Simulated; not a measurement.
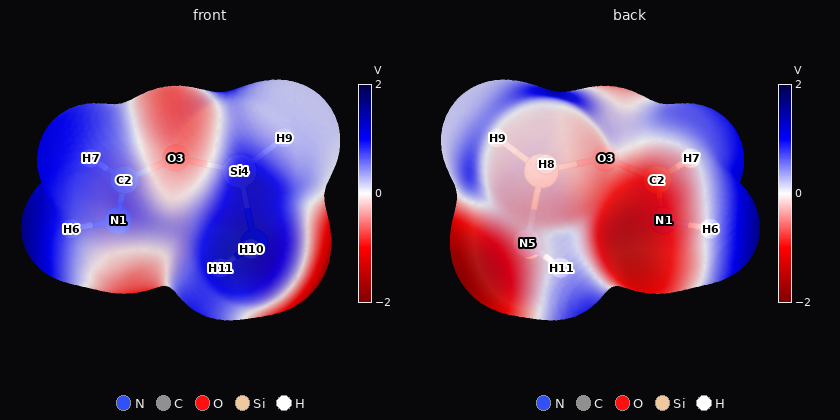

CH6N2OSi. The molecular electrostatic potential painted on the density surface at 0.002 e/bohr³, seen from the front and from behind; the colour scale runs from red (negative) to blue (positive).

Method: SCF PBE, Gaussian basis.

```xyz
11

N    -1.5985    0.7898    0.0952
C    -0.5235    1.4153    0.2757
O     0.6461    0.8732    0.0065
Si    1.0292   -0.5725   -0.7061
N     0.4037   -1.7923    0.3394
H    -2.4079    1.4820    0.3587
H    -0.3889    2.4365    0.6923
H     0.2954   -0.6903   -2.0046
H     2.4142   -0.7666   -0.8179
H     0.8052   -1.6109    1.2965
H    -0.6097   -1.6213    0.4848
```

### Where is the surface potential most negative and most positive?

The most negative region (about −1.8 V) lies over N5, the most positive (about +1.6 V) over H6. N5 is a likely acceptor of a hydrogen bond.

The run behind this (11 atoms in its input) took 2.9 s of wall time on one thread of Intel Xeon Platinum 8259CL (Skylake/Cascade Lake). The host was shared with other jobs. The program was a development build.
